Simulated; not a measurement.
# ClGe₂H₅···H₂O: what the fields show

```yaml
atoms:
  - { symbol: Ge, position_ang: [-0.1301, -0.3630, -0.0907] }
  - { symbol: Cl, position_ang: [-0.1797, -0.3427, 2.1109] }
  - { symbol: Ge, position_ang: [2.1987, -0.2260, -0.7749] }
  - { symbol: H, position_ang: [2.5361, -1.4461, -1.6462] }
  - { symbol: H, position_ang: [2.4470, 1.0401, -1.5915] }
  - { symbol: H, position_ang: [3.0931, -0.2568, 0.4635] }
  - { symbol: H, position_ang: [-1.0036, 0.8056, -0.5391] }
  - { symbol: H, position_ang: [-0.8043, -1.6878, -0.4630] }
  - { symbol: O, position_ang: [1.3556, 2.2240, 1.0113] }
  - { symbol: H, position_ang: [2.1840, 2.6399, 1.2393] }
  - { symbol: H, position_ang: [1.0844, 1.7449, 1.7964] }
```

The calculation used RKS BHLYP/def2-SVP.

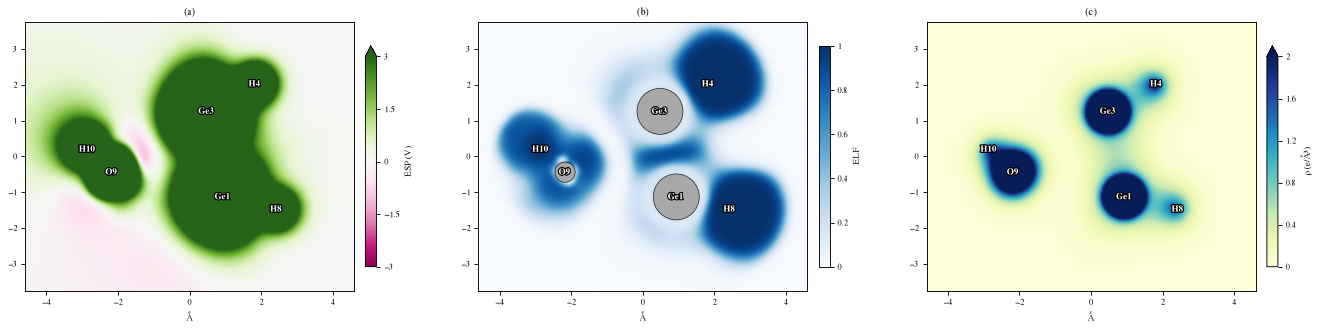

Figure 1. (a) electrostatic potential; (b) ELF; (c) electron density on the plane of atoms Ge1, Ge3 and H4. Grey discs cover the atomic cores in the ELF map.

Read the bonding off the picture.

The section cuts through Ge, H and O sites.
Ge–Ge (2.43 Å): the density is about 0.59 e/Å³ at the midpoint; the ELF peaks at about 0.90 between the atoms, as expected for a shared electron pair.
O–H (0.95 Å): ρ is about 3.8 e/Å³ halfway; the ELF climbs to about 1 towards the hydrogen, as it does in any bond to H: a covalent bond by its length.
Ge–H (1.53 Å): the density is about 1.1 e/Å³ at the midpoint; the ELF climbs to about 1 towards the hydrogen.
Outside the dense part of the complex the potential is most negative (−0.7 V) near O9.

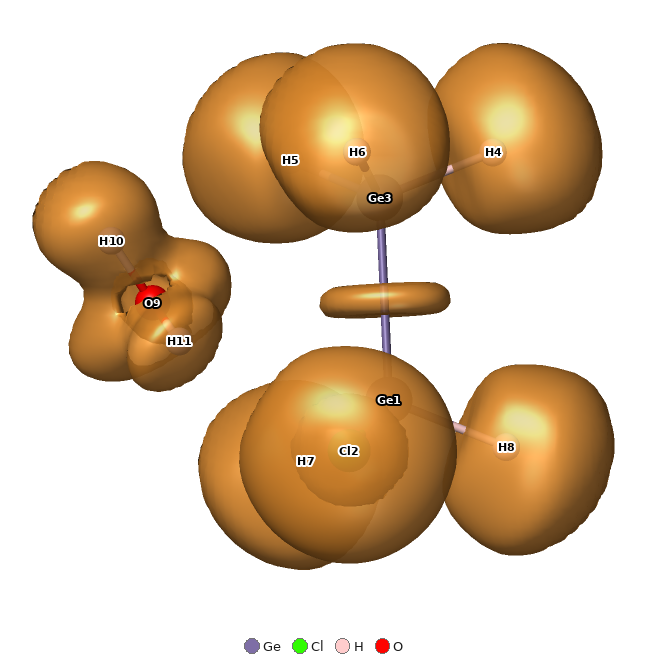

Figure 2. Isosurface of the electron localisation function at 0.75 (orange), seen at a tilt. Only the valence region is drawn (cores and ρ < 0.01 e/Å³ removed).

Describe the localisation domains.

At this value the surface marks out one region between bonded Ge–Ge atoms (shared pairs), five regions around hydrogen nuclei, one region wrapped around Cl (its valence shell) and one joined region spread over several atoms (H, O), in which their bonds and any lone pairs are merged. Along the contacts the grid gives the following. Cl2···H11 (2.46 Å): the ELF dips to about 0.05 between them: a closed-shell contact with the geometry of a hydrogen bond. Ge–Cl (2.20 Å): the ELF peaks at about 0.85 in the valence shell of Cl, 0.9 Å from its nucleus, and is about 0.65 at the midpoint.

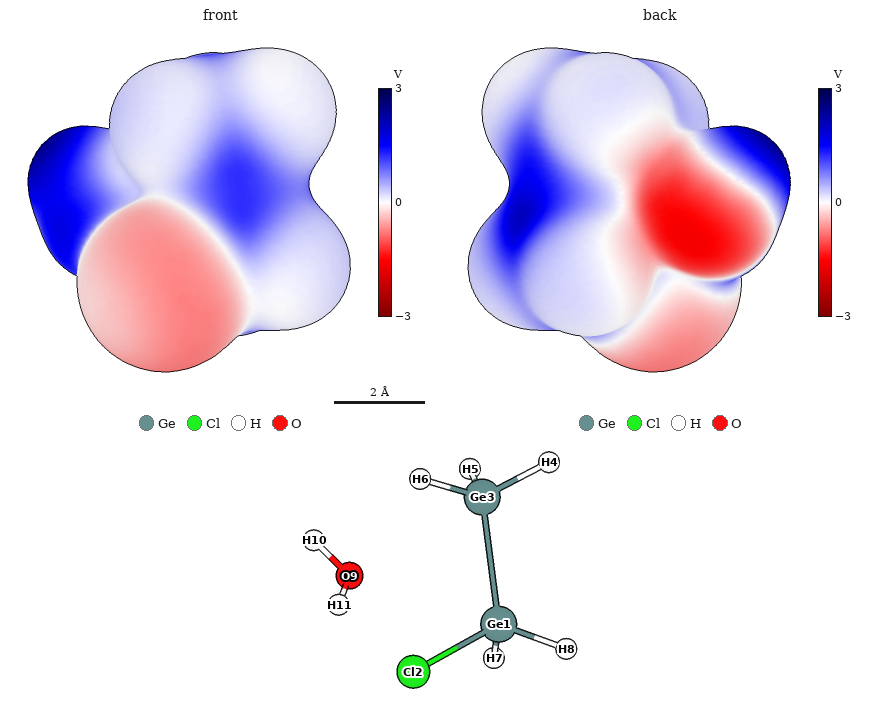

Figure 3. The molecular electrostatic potential painted on the density surface at 0.002 e/bohr³, seen from the front and from behind; red is negative and blue positive. The bare structure is drawn below in the same view.

Where is the surface potential most negative and most positive?

The most negative region (about −1.5 V, or −35 kcal/mol for a unit charge) lies over O9, the most positive (about +2.4 V, or +55 kcal/mol for a unit charge) over H10. O9 is a likely acceptor of a hydrogen bond.

Time and hardware: a run of the BHLYP/def2-SVP relaxation behind this (11 atoms in its input) took 38 s on 4 threads of Arm Neoverse V1, with a peak memory of 0.39 GiB. Launch command: `dft run input.yaml --threads 4 --pin off --max-ram 5120MiB --backend cpu --events-out ev --progress --plain --runs-dir out`. The host was shared with other jobs. The program was a development build.
